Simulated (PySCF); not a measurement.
# C3H12OSi2 (SMILES C[SiH2]CCO[SiH3]): what the fields show

```xyz
18

C    -3.1484   -0.2216   -0.0877
Si   -1.2702   -0.2805   -0.3823
C    -0.4127    0.4006    1.1819
C     1.0193    0.7502    0.8243
O     1.5153   -0.2378   -0.0361
Si    3.0334   -0.4735   -0.5459
H    -3.4376   -0.8051    0.7813
H    -3.6803   -0.6244   -0.9429
H    -3.5025    0.7933    0.0673
H    -0.9448    0.5729   -1.5326
H    -0.8669   -1.6668   -0.6311
H    -0.4139   -0.3610    1.9617
H    -0.9115    1.2792    1.5884
H     1.0524    1.7168    0.3056
H     1.6605    0.8267    1.7120
H     2.8256   -1.6620   -1.3548
H     3.5336    0.6787   -1.3048
H     3.9402   -0.6795    0.5898
```

Geometry: GFN2-xTB.

All numbers below come from CAM-B3LYP/def2-SVPD, SCF density, gas phase (PySCF 2.14.0).

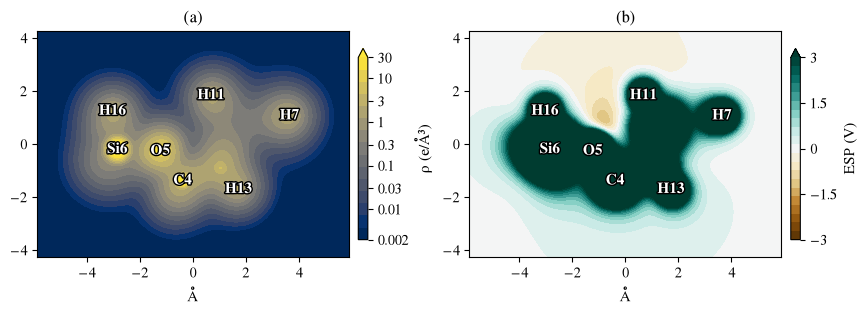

Figure 1. (a) total electron density; (b) electrostatic potential on the plane of atoms O5, Si6 and H16.

Interpret the plot.

Answer.
- The plane passes through C, O, Si and H nuclei.
- C–O (1.40 Å): ρ at the midpoint is about 2.1 e/Å³, with its minimum of 1.7 e/Å³ about 0.5 Å from C.
- Si–O (1.62 Å): ρ at the midpoint is about 1.2 e/Å³.
- Si–H (1.45 Å): ρ at the midpoint is about 0.82 e/Å³.
- In this plane, outside the dense part of the molecule, the potential is most negative (−1.2 V) near O5.

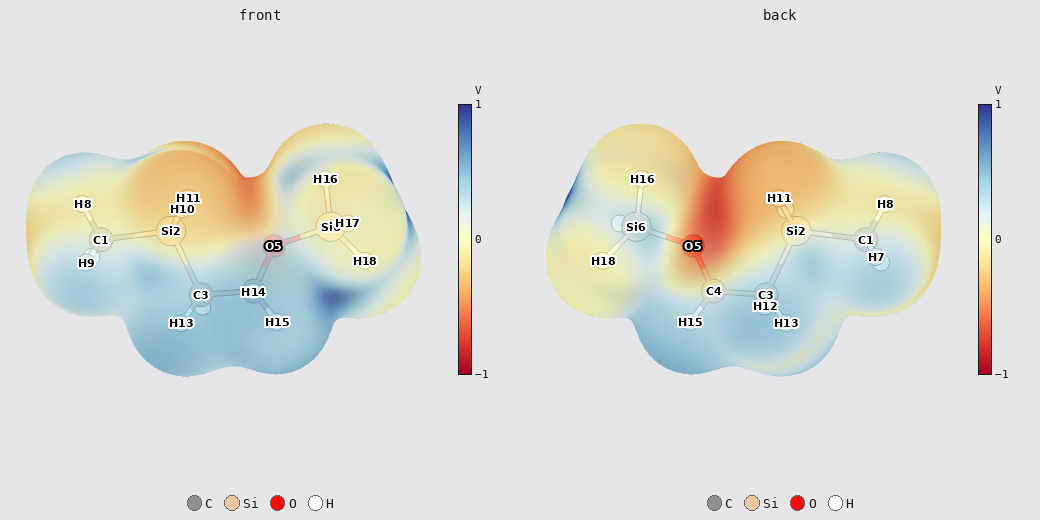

Figure 2. The electrostatic potential painted on the density surface at 0.001 e/bohr³, seen from the front and from behind; red is negative and blue positive.

Which sites attract a positive test charge, and which a negative one?

Answer. A positive charge is drawn to the negative regions and a negative charge to the positive ones. The most negative region (about −0.8 V) lies over O5 and H11, the most positive (about +0.9 V) over Si6.

Time and hardware: the TDDFT CAM-B3LYP/def2-SVPD run behind this (18 atoms in its input) took 2.1 min of wall time on one thread of Arm Neoverse V1, with a peak memory of 1 GiB. The host was shared with other jobs, which can slow a run.
